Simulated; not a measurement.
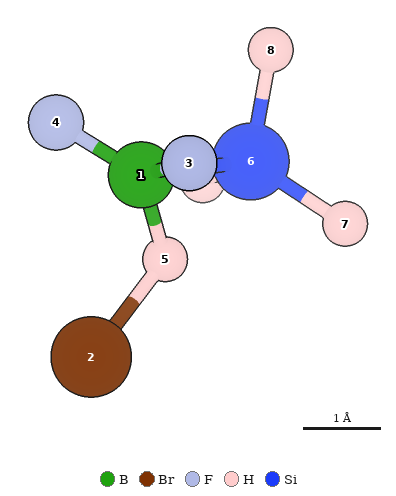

**Figure 1.** The input geometry (ball-and-stick view, seen at a tilt; atoms are numbered from 1 in the order of the input). Bond lengths as drawn: Br–H 1.74 Å, B–F 1.33 Å, B–H 1.38 Å, B–Si 2.20 Å and H–Si 1.48 to 1.49 Å.

**Molecular dynamics, with input and output: BSiH4BrF2 (part 1 of 2)**

- system: BSiH4BrF2
- method: RKS B3LYP-D4/def2-SVP

It belongs to a series of runs on one base structure; here: dynamics from the highest image of the converged band. Figures and captions count atoms from 1; the log counts them from 0 in places.

### Input file
```yaml
crystal:
  periodic: [false, false, false]
  atoms:
    - { symbol: B, position_ang: [-0.895286, -0.496655, -0.297743] }
    - { symbol: Br, position_ang: [0.007941, -0.633099, -2.57854] }
    - { symbol: F, position_ang: [-1.007025, -1.75393, 0.113741] }
    - { symbol: F, position_ang: [-1.968346, 0.279759, -0.388655] }
    - { symbol: H, position_ang: [0.266078, -0.106465, -0.940702] }
    - { symbol: Si, position_ang: [0.7082, 0.532272, 0.799942] }
    - { symbol: H, position_ang: [1.964881, -0.25508, 0.862559] }
    - { symbol: H, position_ang: [-0.013772, 0.513223, 2.103994] }
    - { symbol: H, position_ang: [0.937229, 1.919876, 0.325404] }
basis:
  gaussian: { orbitals: def2-SVP }
hamiltonian:
  xc: b3lyp
  dispersion: d4
md:
  timestep: 0.5
  n_steps: 150
  ensemble: nve
  temperature: 300.0
  initial_velocities: maxwell_boltzmann
  seed: 11706
```

Hardware: 2 threads of Arm Neoverse V1, 24 GiB of memory available, shared host.

Launch command:
```bash
dft run input.yaml --threads 2 --pin off --max-ram 3072MiB --backend cpu --events-out ev --progress --plain --runs-dir out
```

### What the program printed
```
Engine: dft, aarch64-unknown-linux-gnu
Functional definition: B3LYP
  parameter a0 = 0.2
  parameter ax = 0.72
  parameter ac = 0.81
  exchange = (1 - a0 - ax)*slater_x + ax*b88_x + a0*exact_x
  correlation = (1 - ac)*vwn_rpa_c + ac*lyp_c
1167 factors; integrals over basis functions are off by at most 4.0e-4 eV
mean field evaluation 1: about -84084.9136 eV, gradient 3.5e1 eV
mean field evaluation 2: about -84082.6990 eV, gradient 5.3e1 eV
mean field evaluation 4: about -84086.7413 eV, gradient 1.2e0 eV
mean field evaluation 8: about -84086.7707 eV, gradient 4.2e-2 eV
mean field -84086.77072679 eV, -3090.1318281494 hartree, gradient 2.9e-5 eV, S^2 0.000000; 0 other end points of the search recorded, 0 dependent functions left out
the calculation of the forces begins
reference -84086.77097974 eV, -3090.1318374449 hartree; 38, 38 occupied and 74, 74 virtual orbitals, 1167 factors
md step     0: t =     0.00 fs  T =   300.0 K  F+E_penalty+E_count = -84087.10278379 eV  E_kin = 0.271446 eV  conserved = -84086.83133779 eV  (25 SCF iters)
these checks for a lower state are left out or cut short: starts, cluster_reference, orbital_swaps, neighbouring_geometries, increment
1167 factors; integrals over basis functions are off by at most 4.0e-4 eV
mean field evaluation 16: about -84086.7400 eV, gradient 2.0e-3 eV
mean field -84086.76624806 eV, -3090.1316635590 hartree, gradient 1.7e-5 eV, S^2 0.000000; 0 other end points of the search recorded, 0 dependent functions left out
the calculation of the forces begins
reference -84086.76650127 eV, -3090.1316728642 hartree; 38, 38 occupied and 74, 74 virtual orbitals, 1167 factors
md step     1: t =     0.50 fs  T =   295.0 K  F+E_penalty+E_count = -84087.09822696 eV  E_kin = 0.266963 eV  conserved = -84086.83126395 eV  (31 SCF iters, 3 dispersion substeps)
[... from here on the SCF iterations and repeated set-up lines of each step are left out, up to the last step ...]
md step     2: t =     1.00 fs  T =   281.1 K  F+E_penalty+E_count = -84087.08547054 eV  E_kin = 0.254346 eV  conserved = -84086.83112503 eV  (31 SCF iters, 3 dispersion substeps)
md step     3: t =     1.50 fs  T =   260.5 K  F+E_penalty+E_count = -84087.06661211 eV  E_kin = 0.235661 eV  conserved = -84086.83095076 eV  (31 SCF iters, 3 dispersion substeps)
md step     4: t =     2.00 fs  T =   236.0 K  F+E_penalty+E_count = -84087.04434182 eV  E_kin = 0.213572 eV  conserved = -84086.83076978 eV  (31 SCF iters, 3 dispersion substeps)
md step     5: t =     2.50 fs  T =   211.0 K  F+E_penalty+E_count = -84087.02149809 eV  E_kin = 0.190895 eV  conserved = -84086.83060350 eV  (31 SCF iters, 3 dispersion substeps)
md step     6: t =     3.00 fs  T =   188.2 K  F+E_penalty+E_count = -84087.00071336 eV  E_kin = 0.170245 eV  conserved = -84086.83046791 eV  (31 SCF iters, 3 dispersion substeps)
md step     7: t =     3.50 fs  T =   170.0 K  F+E_penalty+E_count = -84086.98415182 eV  E_kin = 0.153780 eV  conserved = -84086.83037215 eV  (31 SCF iters, 3 dispersion substeps)
md step     8: t =     4.00 fs  T =   158.1 K  F+E_penalty+E_count = -84086.97334045 eV  E_kin = 0.143017 eV  conserved = -84086.83032332 eV  (31 SCF iters, 3 dispersion substeps)
md step     9: t =     4.50 fs  T =   153.3 K  F+E_penalty+E_count = -84086.96906392 eV  E_kin = 0.138740 eV  conserved = -84086.83032354 eV  (24 SCF iters, 3 dispersion substeps)
md step    10: t =     5.00 fs  T =   155.8 K  F+E_penalty+E_count = -84086.97132235 eV  E_kin = 0.140950 eV  conserved = -84086.83037238 eV  (25 SCF iters, 3 dispersion substeps)
md step    11: t =     5.50 fs  T =   164.5 K  F+E_penalty+E_count = -84086.97933644 eV  E_kin = 0.148870 eV  conserved = -84086.83046689 eV  (31 SCF iters, 3 dispersion substeps)
md step    12: t =     6.00 fs  T =   177.9 K  F+E_penalty+E_count = -84086.99160279 eV  E_kin = 0.161002 eV  conserved = -84086.83060051 eV  (31 SCF iters, 3 dispersion substeps)
md step    13: t =     6.50 fs  T =   193.7 K  F+E_penalty+E_count = -84087.00600902 eV  E_kin = 0.175248 eV  conserved = -84086.83076140 eV  (31 SCF iters, 3 dispersion substeps)
md step    14: t =     7.00 fs  T =   209.0 K  F+E_penalty+E_count = -84087.02002854 eV  E_kin = 0.189094 eV  conserved = -84086.83093458 eV  (31 SCF iters, 3 dispersion substeps)
md step    15: t =     7.50 fs  T =   220.9 K  F+E_penalty+E_count = -84087.03099693 eV  E_kin = 0.199902 eV  conserved = -84086.83109511 eV  (31 SCF iters, 3 dispersion substeps)
md step    16: t =     8.00 fs  T =   226.9 K  F+E_penalty+E_count = -84087.03649666 eV  E_kin = 0.205283 eV  conserved = -84086.83121400 eV  (27 SCF iters, 3 dispersion substeps)
md step    17: t =     8.50 fs  T =   225.0 K  F+E_penalty+E_count = -84087.03481563 eV  E_kin = 0.203554 eV  conserved = -84086.83126135 eV  (31 SCF iters, 3 dispersion substeps)
md step    18: t =     9.00 fs  T =   214.6 K  F+E_penalty+E_count = -84087.02541936 eV  E_kin = 0.194208 eV  conserved = -84086.83121122 eV  (31 SCF iters, 3 dispersion substeps)
md step    19: t =     9.50 fs  T =   197.0 K  F+E_penalty+E_count = -84087.00932534 eV  E_kin = 0.178270 eV  conserved = -84086.83105535 eV  (31 SCF iters, 3 dispersion substeps)
md step    20: t =    10.00 fs  T =   175.1 K  F+E_penalty+E_count = -84086.98920318 eV  E_kin = 0.158391 eV  conserved = -84086.83081213 eV  (31 SCF iters, 3 dispersion substeps)
md step    21: t =    10.50 fs  T =   153.1 K  F+E_penalty+E_count = -84086.96905167 eV  E_kin = 0.138521 eV  conserved = -84086.83053098 eV  (31 SCF iters, 3 dispersion substeps)
md step    22: t =    11.00 fs  T =   136.1 K  F+E_penalty+E_count = -84086.95340568 eV  E_kin = 0.123123 eV  conserved = -84086.83028229 eV  (31 SCF iters, 3 dispersion substeps)
md step    23: t =    11.50 fs  T =   128.3 K  F+E_penalty+E_count = -84086.94623475 eV  E_kin = 0.116100 eV  conserved = -84086.83013521 eV  (31 SCF iters, 3 dispersion substeps)
md step    24: t =    12.00 fs  T =   132.4 K  F+E_penalty+E_count = -84086.94988340 eV  E_kin = 0.119753 eV  conserved = -84086.83013010 eV  (30 SCF iters, 3 dispersion substeps)
md step    25: t =    12.50 fs  T =   148.3 K  F+E_penalty+E_count = -84086.96445764 eV  E_kin = 0.134195 eV  conserved = -84086.83026252 eV  (31 SCF iters, 3 dispersion substeps)
md step    26: t =    13.00 fs  T =   174.0 K  F+E_penalty+E_count = -84086.98789524 eV  E_kin = 0.157409 eV  conserved = -84086.83048621 eV  (31 SCF iters, 3 dispersion substeps)
md step    27: t =    13.50 fs  T =   205.5 K  F+E_penalty+E_count = -84087.01666382 eV  E_kin = 0.185928 eV  conserved = -84086.83073609 eV  (30 SCF iters, 3 dispersion substeps)
md step    28: t =    14.00 fs  T =   238.5 K  F+E_penalty+E_count = -84087.04676692 eV  E_kin = 0.215815 eV  conserved = -84086.83095212 eV  (30 SCF iters, 3 dispersion substeps)
md step    29: t =    14.50 fs  T =   269.2 K  F+E_penalty+E_count = -84087.07468370 eV  E_kin = 0.243587 eV  conserved = -84086.83109709 eV  (31 SCF iters, 3 dispersion substeps)
md step    30: t =    15.00 fs  T =   294.9 K  F+E_penalty+E_count = -84087.09798105 eV  E_kin = 0.266822 eV  conserved = -84086.83115882 eV  (30 SCF iters, 3 dispersion substeps)
md step    31: t =    15.50 fs  T =   314.3 K  F+E_penalty+E_count = -84087.11553982 eV  E_kin = 0.284396 eV  conserved = -84086.83114415 eV  (29 SCF iters, 3 dispersion substeps)
md step    32: t =    16.00 fs  T =   327.6 K  F+E_penalty+E_count = -84087.12747768 eV  E_kin = 0.296407 eV  conserved = -84086.83107097 eV  (29 SCF iters, 3 dispersion substeps)
md step    33: t =    16.50 fs  T =   335.9 K  F+E_penalty+E_count = -84087.13489869 eV  E_kin = 0.303941 eV  conserved = -84086.83095749 eV  (29 SCF iters, 3 dispersion substeps)
md step    34: t =    17.00 fs  T =   341.3 K  F+E_penalty+E_count = -84087.13959586 eV  E_kin = 0.308773 eV  conserved = -84086.83082286 eV  (26 SCF iters, 3 dispersion substeps)
md step    35: t =    17.50 fs  T =   346.0 K  F+E_penalty+E_count = -84087.14375818 eV  E_kin = 0.313077 eV  conserved = -84086.83068146 eV  (30 SCF iters, 3 dispersion substeps)
md step    36: t =    18.00 fs  T =   352.8 K  F+E_penalty+E_count = -84087.14972426 eV  E_kin = 0.319177 eV  conserved = -84086.83054684 eV  (30 SCF iters, 3 dispersion substeps)
md step    37: t =    18.50 fs  T =   364.0 K  F+E_penalty+E_count = -84087.15976272 eV  E_kin = 0.329332 eV  conserved = -84086.83043039 eV  (29 SCF iters, 3 dispersion substeps)
md step    38: t =    19.00 fs  T =   381.9 K  F+E_penalty+E_count = -84087.17587190 eV  E_kin = 0.345529 eV  conserved = -84086.83034266 eV  (29 SCF iters, 3 dispersion substeps)
md step    39: t =    19.50 fs  T =   408.1 K  F+E_penalty+E_count = -84087.19958344 eV  E_kin = 0.369289 eV  conserved = -84086.83029488 eV  (30 SCF iters, 3 dispersion substeps)
md step    40: t =    20.00 fs  T =   443.7 K  F+E_penalty+E_count = -84087.23176435 eV  E_kin = 0.401464 eV  conserved = -84086.83030004 eV  (29 SCF iters, 3 dispersion substeps)
md step    41: t =    20.50 fs  T =   488.6 K  F+E_penalty+E_count = -84087.27241860 eV  E_kin = 0.442050 eV  conserved = -84086.83036816 eV  (29 SCF iters, 3 dispersion substeps)
md step    42: t =    21.00 fs  T =   541.6 K  F+E_penalty+E_count = -84087.32052670 eV  E_kin = 0.490022 eV  conserved = -84086.83050433 eV  (30 SCF iters, 3 dispersion substeps)
md step    43: t =    21.50 fs  T =   600.4 K  F+E_penalty+E_count = -84087.37397646 eV  E_kin = 0.543271 eV  conserved = -84086.83070558 eV  (29 SCF iters, 3 dispersion substeps)
md step    44: t =    22.00 fs  T =   661.7 K  F+E_penalty+E_count = -84087.42965314 eV  E_kin = 0.598702 eV  conserved = -84086.83095144 eV  (30 SCF iters, 3 dispersion substeps)
md step    45: t =    22.50 fs  T =   721.2 K  F+E_penalty+E_count = -84087.48376946 eV  E_kin = 0.652564 eV  conserved = -84086.83120583 eV  (29 SCF iters, 3 dispersion substeps)
md step    46: t =    23.00 fs  T =   774.8 K  F+E_penalty+E_count = -84087.53244326 eV  E_kin = 0.701022 eV  conserved = -84086.83142121 eV  (29 SCF iters, 3 dispersion substeps)
md step    47: t =    23.50 fs  T =   818.9 K  F+E_penalty+E_count = -84087.57245714 eV  E_kin = 0.740913 eV  conserved = -84086.83154438 eV  (29 SCF iters, 3 dispersion substeps)
md step    48: t =    24.00 fs  T =   851.6 K  F+E_penalty+E_count = -84087.60205770 eV  E_kin = 0.770522 eV  conserved = -84086.83153546 eV  (29 SCF iters, 3 dispersion substeps)
md step    49: t =    24.50 fs  T =   873.3 K  F+E_penalty+E_count = -84087.62155109 eV  E_kin = 0.790168 eV  conserved = -84086.83138304 eV  (29 SCF iters, 3 dispersion substeps)
md step    50: t =    25.00 fs  T =   886.7 K  F+E_penalty+E_count = -84087.63345374 eV  E_kin = 0.802338 eV  conserved = -84086.83111554 eV  (29 SCF iters, 3 dispersion substeps)
md step    51: t =    25.50 fs  T =   896.6 K  F+E_penalty+E_count = -84087.64203093 eV  E_kin = 0.811230 eV  conserved = -84086.83080104 eV  (29 SCF iters, 3 dispersion substeps)
md step    52: t =    26.00 fs  T =   908.1 K  F+E_penalty+E_count = -84087.65224088 eV  E_kin = 0.821712 eV  conserved = -84086.83052921 eV  (26 SCF iters, 3 dispersion substeps)
md step    53: t =    26.50 fs  T =   926.1 K  F+E_penalty+E_count = -84087.66835467 eV  E_kin = 0.837972 eV  conserved = -84086.83038254 eV  (29 SCF iters, 3 dispersion substeps)
md step    54: t =    27.00 fs  T =   953.0 K  F+E_penalty+E_count = -84087.69270294 eV  E_kin = 0.862297 eV  conserved = -84086.83040591 eV  (29 SCF iters, 3 dispersion substeps)
md step    55: t =    27.50 fs  T =   988.5 K  F+E_penalty+E_count = -84087.72500063 eV  E_kin = 0.894413 eV  conserved = -84086.83058746 eV  (29 SCF iters, 3 dispersion substeps)
md step    56: t =    28.00 fs  T =  1029.6 K  F+E_penalty+E_count = -84087.76249114 eV  E_kin = 0.931618 eV  conserved = -84086.83087290 eV  (30 SCF iters, 3 dispersion substeps)
md step    57: t =    28.50 fs  T =  1071.6 K  F+E_penalty+E_count = -84087.80077917 eV  E_kin = 0.969595 eV  conserved = -84086.83118392 eV  (30 SCF iters, 3 dispersion substeps)
md step    58: t =    29.00 fs  T =  1109.1 K  F+E_penalty+E_count = -84087.83501581 eV  E_kin = 1.003567 eV  conserved = -84086.83144859 eV  (29 SCF iters, 3 dispersion substeps)
md step    59: t =    29.50 fs  T =  1137.7 K  F+E_penalty+E_count = -84087.86101851 eV  E_kin = 1.029401 eV  conserved = -84086.83161744 eV  (29 SCF iters, 3 dispersion substeps)
md step    60: t =    30.00 fs  T =  1154.3 K  F+E_penalty+E_count = -84087.87606240 eV  E_kin = 1.044394 eV  conserved = -84086.83166822 eV  (30 SCF iters, 3 dispersion substeps)
md step    61: t =    30.50 fs  T =  1157.9 K  F+E_penalty+E_count = -84087.87926197 eV  E_kin = 1.047660 eV  conserved = -84086.83160228 eV  (30 SCF iters, 3 dispersion substeps)
md step    62: t =    31.00 fs  T =  1149.6 K  F+E_penalty+E_count = -84087.87159376 eV  E_kin = 1.040160 eV  conserved = -84086.83143423 eV  (30 SCF iters, 3 dispersion substeps)
md step    63: t =    31.50 fs  T =  1132.2 K  F+E_penalty+E_count = -84087.85566942 eV  E_kin = 1.024476 eV  conserved = -84086.83119294 eV  (30 SCF iters, 3 dispersion substeps)
md step    64: t =    32.00 fs  T =  1110.1 K  F+E_penalty+E_count = -84087.83530877 eV  E_kin = 1.004396 eV  conserved = -84086.83091244 eV  (29 SCF iters, 3 dispersion substeps)
md step    65: t =    32.50 fs  T =  1087.9 K  F+E_penalty+E_count = -84087.81497392 eV  E_kin = 0.984337 eV  conserved = -84086.83063738 eV  (29 SCF iters, 3 dispersion substeps)
md step    66: t =    33.00 fs  T =  1070.5 K  F+E_penalty+E_count = -84087.79907099 eV  E_kin = 0.968653 eV  conserved = -84086.83041840 eV  (29 SCF iters, 3 dispersion substeps)
md step    67: t =    33.50 fs  T =  1062.0 K  F+E_penalty+E_count = -84087.79118353 eV  E_kin = 0.960900 eV  conserved = -84086.83028381 eV  (29 SCF iters, 3 dispersion substeps)
md step    68: t =    34.00 fs  T =  1064.5 K  F+E_penalty+E_count = -84087.79346435 eV  E_kin = 0.963205 eV  conserved = -84086.83025979 eV  (29 SCF iters, 3 dispersion substeps)
md step    69: t =    34.50 fs  T =  1078.6 K  F+E_penalty+E_count = -84087.80627346 eV  E_kin = 0.975931 eV  conserved = -84086.83034295 eV  (30 SCF iters, 3 dispersion substeps)
md step    70: t =    35.00 fs  T =  1102.7 K  F+E_penalty+E_count = -84087.82824672 eV  E_kin = 0.997738 eV  conserved = -84086.83050826 eV  (26 SCF iters, 3 dispersion substeps)
md step    71: t =    35.50 fs  T =  1133.9 K  F+E_penalty+E_count = -84087.85671188 eV  E_kin = 1.025994 eV  conserved = -84086.83071773 eV  (29 SCF iters, 3 dispersion substeps)
md step    72: t =    36.00 fs  T =  1168.6 K  F+E_penalty+E_count = -84087.88829884 eV  E_kin = 1.057366 eV  conserved = -84086.83093235 eV  (30 SCF iters, 3 dispersion substeps)
md step    73: t =    36.50 fs  T =  1202.9 K  F+E_penalty+E_count = -84087.91956812 eV  E_kin = 1.088450 eV  conserved = -84086.83111825 eV  (29 SCF iters, 3 dispersion substeps)
md step    74: t =    37.00 fs  T =  1233.7 K  F+E_penalty+E_count = -84087.94754759 eV  E_kin = 1.116296 eV  conserved = -84086.83125194 eV  (31 SCF iters, 3 dispersion substeps)
md step    75: t =    37.50 fs  T =  1258.6 K  F+E_penalty+E_count = -84087.97012498 eV  E_kin = 1.138809 eV  conserved = -84086.83131612 eV  (31 SCF iters, 3 dispersion substeps)
md step    76: t =    38.00 fs  T =  1276.5 K  F+E_penalty+E_count = -84087.98631841 eV  E_kin = 1.155017 eV  conserved = -84086.83130184 eV  (30 SCF iters, 3 dispersion substeps)
md step    77: t =    38.50 fs  T =  1287.8 K  F+E_penalty+E_count = -84087.99642888 eV  E_kin = 1.165223 eV  conserved = -84086.83120574 eV  (31 SCF iters, 3 dispersion substeps)
md step    78: t =    39.00 fs  T =  1294.2 K  F+E_penalty+E_count = -84088.00207127 eV  E_kin = 1.171035 eV  conserved = -84086.83103668 eV  (31 SCF iters, 3 dispersion substeps)
md step    79: t =    39.50 fs  T =  1298.8 K  F+E_penalty+E_count = -84088.00601064 eV  E_kin = 1.175190 eV  conserved = -84086.83082061 eV  (30 SCF iters, 3 dispersion substeps)
md step    80: t =    40.00 fs  T =  1305.4 K  F+E_penalty+E_count = -84088.01172764 eV  E_kin = 1.181123 eV  conserved = -84086.83060458 eV  (30 SCF iters, 3 dispersion substeps)
md step    81: t =    40.50 fs  T =  1317.6 K  F+E_penalty+E_count = -84088.02267971 eV  E_kin = 1.192232 eV  conserved = -84086.83044794 eV  (29 SCF iters, 3 dispersion substeps)
md step    82: t =    41.00 fs  T =  1338.3 K  F+E_penalty+E_count = -84088.04137158 eV  E_kin = 1.210964 eV  conserved = -84086.83040753 eV  (30 SCF iters, 3 dispersion substeps)
md step    83: t =    41.50 fs  T =  1368.2 K  F+E_penalty+E_count = -84088.06848595 eV  E_kin = 1.237971 eV  conserved = -84086.83051520 eV  (29 SCF iters, 3 dispersion substeps)
md step    84: t =    42.00 fs  T =  1405.4 K  F+E_penalty+E_count = -84088.10240743 eV  E_kin = 1.271646 eV  conserved = -84086.83076129 eV  (30 SCF iters, 3 dispersion substeps)
md step    85: t =    42.50 fs  T =  1445.9 K  F+E_penalty+E_count = -84088.13937957 eV  E_kin = 1.308287 eV  conserved = -84086.83109306 eV  (30 SCF iters, 3 dispersion substeps)
md step    86: t =    43.00 fs  T =  1484.1 K  F+E_penalty+E_count = -84088.17430691 eV  E_kin = 1.342875 eV  conserved = -84086.83143215 eV  (30 SCF iters, 3 dispersion substeps)
md step    87: t =    43.50 fs  T =  1514.4 K  F+E_penalty+E_count = -84088.20195540 eV  E_kin = 1.370256 eV  conserved = -84086.83169920 eV  (30 SCF iters, 3 dispersion substeps)
md step    88: t =    44.00 fs  T =  1532.2 K  F+E_penalty+E_count = -84088.21817540 eV  E_kin = 1.386339 eV  conserved = -84086.83183632 eV  (26 SCF iters, 3 dispersion substeps)
md step    89: t =    44.50 fs  T =  1535.1 K  F+E_penalty+E_count = -84088.22080149 eV  E_kin = 1.388981 eV  conserved = -84086.83182017 eV  (29 SCF iters, 3 dispersion substeps)
md step    90: t =    45.00 fs  T =  1523.4 K  F+E_penalty+E_count = -84088.21003075 eV  E_kin = 1.378368 eV  conserved = -84086.83166271 eV  (29 SCF iters, 3 dispersion substeps)
md step    91: t =    45.50 fs  T =  1499.6 K  F+E_penalty+E_count = -84088.18826221 eV  E_kin = 1.356859 eV  conserved = -84086.83140332 eV  (29 SCF iters, 3 dispersion substeps)
md step    92: t =    46.00 fs  T =  1468.2 K  F+E_penalty+E_count = -84088.15951368 eV  E_kin = 1.328419 eV  conserved = -84086.83109449 eV  (29 SCF iters, 3 dispersion substeps)
md step    93: t =    46.50 fs  T =  1434.3 K  F+E_penalty+E_count = -84088.12861219 eV  E_kin = 1.297822 eV  conserved = -84086.83078992 eV  (29 SCF iters, 3 dispersion substeps)
md step    94: t =    47.00 fs  T =  1403.4 K  F+E_penalty+E_count = -84088.10036193 eV  E_kin = 1.269829 eV  conserved = -84086.83053264 eV  (29 SCF iters, 3 dispersion substeps)
md step    95: t =    47.50 fs  T =  1379.9 K  F+E_penalty+E_count = -84088.07887127 eV  E_kin = 1.248524 eV  conserved = -84086.83034739 eV  (29 SCF iters, 3 dispersion substeps)
md step    96: t =    48.00 fs  T =  1367.0 K  F+E_penalty+E_count = -84088.06714762 eV  E_kin = 1.236907 eV  conserved = -84086.83024103 eV  (29 SCF iters, 3 dispersion substeps)
md step    97: t =    48.50 fs  T =  1366.9 K  F+E_penalty+E_count = -84088.06696850 eV  E_kin = 1.236761 eV  conserved = -84086.83020714 eV  (29 SCF iters, 3 dispersion substeps)
md step    98: t =    49.00 fs  T =  1380.1 K  F+E_penalty+E_count = -84088.07895975 eV  E_kin = 1.248727 eV  conserved = -84086.83023292 eV  (29 SCF iters, 3 dispersion substeps)
md step    99: t =    49.50 fs  T =  1406.3 K  F+E_penalty+E_count = -84088.10277522 eV  E_kin = 1.272468 eV  conserved = -84086.83030690 eV  (29 SCF iters, 3 dispersion substeps)
md step   100: t =    50.00 fs  T =  1444.3 K  F+E_penalty+E_count = -84088.13728003 eV  E_kin = 1.306860 eV  conserved = -84086.83041966 eV  (29 SCF iters, 3 dispersion substeps)
md step   101: t =    50.50 fs  T =  1492.2 K  F+E_penalty+E_count = -84088.18069860 eV  E_kin = 1.350134 eV  conserved = -84086.83056454 eV  (29 SCF iters, 3 dispersion substeps)
md step   102: t =    51.00 fs  T =  1547.3 K  F+E_penalty+E_count = -84088.23072666 eV  E_kin = 1.399992 eV  conserved = -84086.83073514 eV  (29 SCF iters, 3 dispersion substeps)
md step   103: t =    51.50 fs  T =  1606.6 K  F+E_penalty+E_count = -84088.28464389 eV  E_kin = 1.453722 eV  conserved = -84086.83092234 eV  (29 SCF iters, 3 dispersion substeps)
md step   104: t =    52.00 fs  T =  1667.0 K  F+E_penalty+E_count = -84088.33947008 eV  E_kin = 1.508358 eV  conserved = -84086.83111216 eV  (29 SCF iters, 3 dispersion substeps)
```

The B3LYP-D4/def2-SVP dynamics run behind this (9 atoms in its input) took 8.9 min on 2 threads of Arm Neoverse V1. The machine was shared with other jobs. The program was a development build.
